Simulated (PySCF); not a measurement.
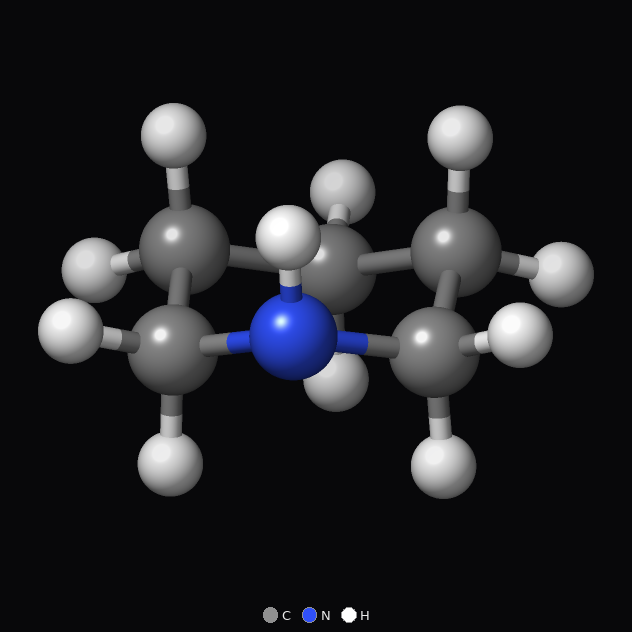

Rendered structure (ball-and-stick style). Every bond is drawn as one stick, whatever its order.

Computed geometry: PBE0-D3(BJ)/def2-TZVP optimisation. No frequency run is at hand to confirm it as a minimum.

Question: Which formula does it have?

Answer: C₅H₁₁N, 17 atoms: 5 carbon, 11 hydrogen and 1 nitrogen.

Question: Write the SMILES.

Answer: C1CCNCC1

Question: How many bonds of each kind are drawn?

Answer: 10 C–H, 4 C–C, 2 C–N, 1 N–H.

Question: What is the point group of this geometry?

Answer: Cs.

More results for the same structure follow; atom numbers are the same in all pictures, views and colours differ.

### Geometry

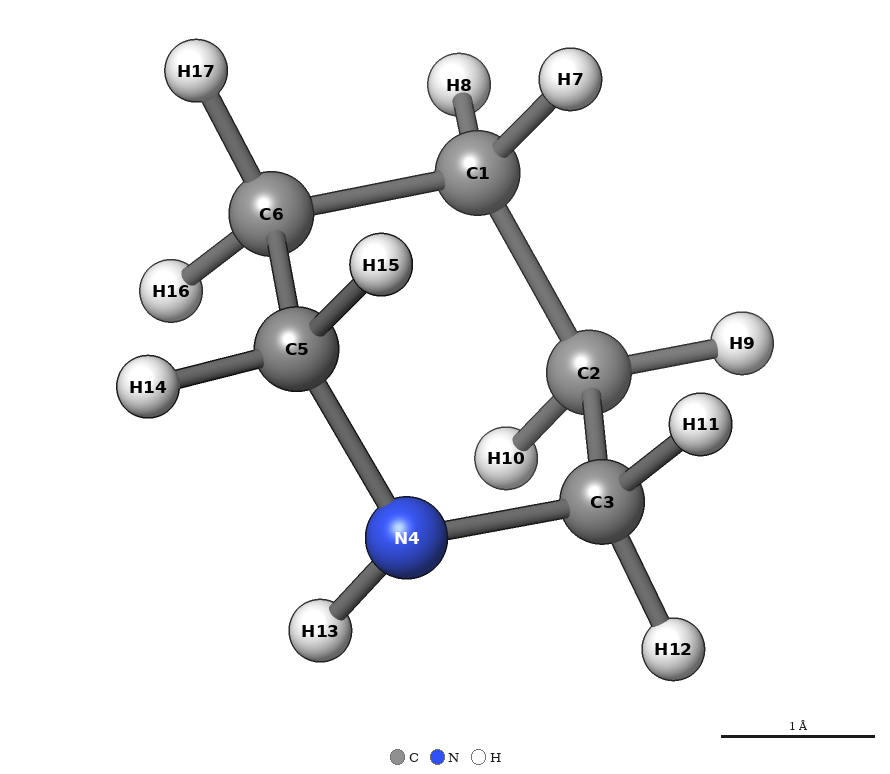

Atoms carry their numbers in the input. No frequency run is at hand to confirm it as a minimum.

What are the angles C1–C2–H9, C1–C2–H10, C2–C1–C6, C2–C1–H7, C2–C3–N4, C2–C3–H11, C2–C3–H12, C3–C2–H9, C3–N4–C5, C3–N4–H13, N4–C3–H11, N4–C3–H12?

| angle | degrees |
| --- | --- |
| C1–C2–H9 | 110.8 |
| C1–C2–H10 | 109.4 |
| C2–C1–C6 | 110.6 |
| C2–C1–H7 | 109.1 |
| C2–C3–N4 | 114.1 |
| C2–C3–H11 | 109.1 |
| C2–C3–H12 | 110.8 |
| C3–C2–H9 | 110.2 |
| C3–N4–C5 | 112.1 |
| C3–N4–H13 | 109.5 |
| N4–C3–H11 | 107.4 |
| N4–C3–H12 | 108.6 |

### Charges

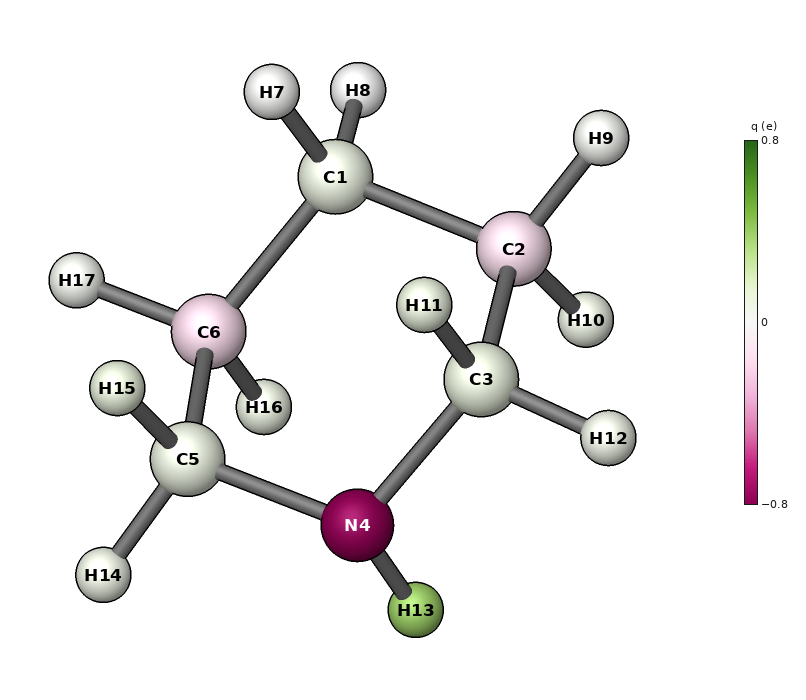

Atoms are coloured by their ESP-fitted charges. No frequency run is at hand to confirm it as a minimum. Level of theory: PBE0/pcSseg-2, gas phase (PySCF 2.14.0).

Question: Which atom carries the highest charge (most positive or least negative)?

Answer: H13 (0.38 e).

Question: And the lowest?

Answer: N4 (−0.78 e).

List the ESP-fitted charges.

```
atom  value (e)
  C1       0.07
  C2      −0.15
  C3       0.09
  N4      −0.78
  C5       0.07
  C6      −0.16
  H7       0.02
  H8       0.00
  H9       0.02
 H10       0.06
 H11       0.09
 H12       0.05
 H13       0.38
 H14       0.06
 H15       0.09
 H16       0.06
 H17       0.03
```

### Electronic properties

No frequency run is at hand to confirm it as a minimum. Level of theory: WP04/pcSseg-2 in chloroform (IEF-PCM) (PySCF 2.14.0).

Predict the main results.

- dipole moment: 1.47 D
- HOMO energy (Kohn–Sham orbital): −7.34 eV
- LUMO energy (Kohn–Sham orbital): −0.48 eV
- HOMO–LUMO gap: 6.86 eV

### Ring current

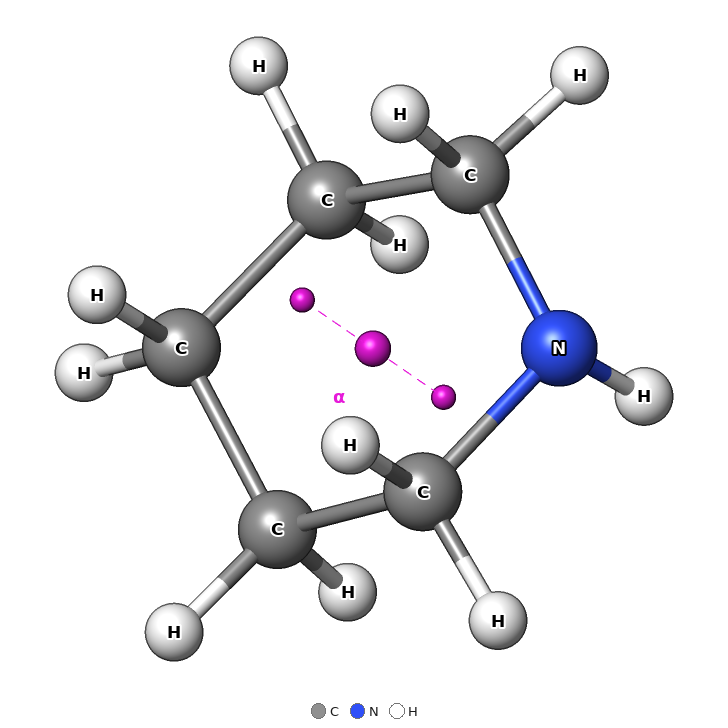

The small points mark where nucleus-independent chemical shifts (NICS) were computed: at the centre of each lettered ring and 1 Å above and below it. No frequency run is at hand to confirm it as a minimum. Properties computed with GIAO KT3/pcSseg-2 NMR shielding, non-relativistic, gas phase (PySCF 2.14.0).

Give NICS(0), NICS(1) and the out-of-plane component NICS(1)zz for each ring (means of the two sides).

| ring | members | NICS(0) | NICS(1) | NICS(1)zz |
| --- | --- | --- | --- | --- |
| α | C5N | −0.4 | −0.9 | 4.0 |

Values in ppm.

Question: What do the values say about the ring currents?

Answer: Ring α: weak, as in a non-aromatic ring. NICS is one index among several.

Wall times with 17 atoms in the input: WP04/pcSseg-2 NMR shielding, 69 s; PBE0/pcSseg-2 NMR shielding, 73 s; KT3/pcSseg-2 NMR shielding, 95 s; PBE0-D3(BJ)/def2-TZVP geometry optimisation, 4.1 min. They ran on one thread of Arm Neoverse V1. This isn't a like-for-like benchmark. The hosts were shared with other jobs.
